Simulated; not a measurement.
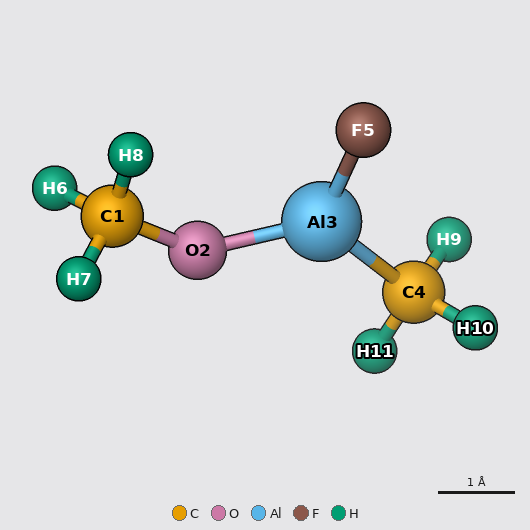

The view is orthographic, and the bar gives the scale. Computed geometry: PBE0-D4/def2-TZVP optimisation.

Give an XYZ file in the frame of the picture: x to the right, y up, z towards the viewer, origin at the mean of the atomic positions.

```xyz
11
C2H6AlFO
C   -2.08   0.33   0.83
O   -0.96  -0.12   0.13
Al   0.68   0.26   0.07
C    1.89  -0.67  -1.11
F    1.23   1.46   1.06
H   -2.84   0.69   0.13
H   -2.52  -0.50   1.40
H   -1.84   1.13   1.53
H    2.36   0.02  -1.81
H    2.70  -1.14  -0.55
H    1.37  -1.45  -1.68
```

Time and hardware: the PBE0-D4/def2-TZVP relaxation behind this (11 atoms in its input) took 46 s of wall time on 4 threads of Arm Neoverse V2. The host was shared with other jobs. The program was a development build.
